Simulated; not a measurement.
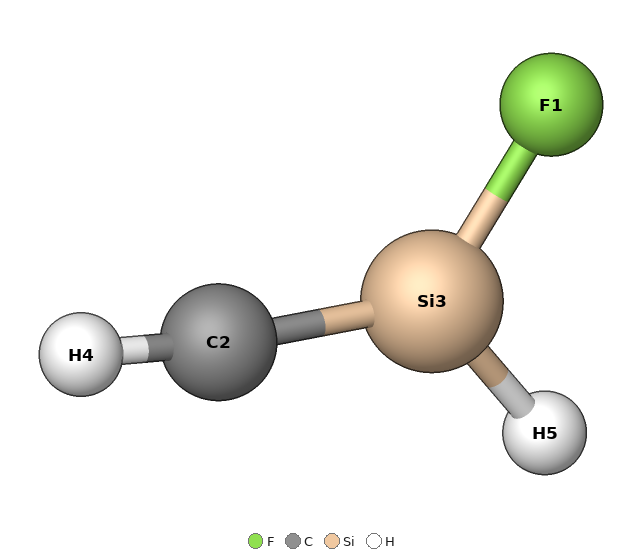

Atoms carry their numbers in the input. State: neutral, doublet. The geometry was computed by an optimisation with PBE-D4/def2-SVP. No frequency run is at hand to confirm it as a minimum.

Estimate the angles Si3–C2–H4, F1–Si3–C2, F1–Si3–H5, C2–Si3–H5.

| angle | degrees |
| --- | --- |
| Si3–C2–H4 | 174.0 |
| F1–Si3–C2 | 125.0 |
| F1–Si3–H5 | 108.0 |
| C2–Si3–H5 | 127.0 |

Timing: the run behind this (5 atoms in its input) needed 92 s on 2 threads of Arm Neoverse N1. The host was shared, and the program was a development build.
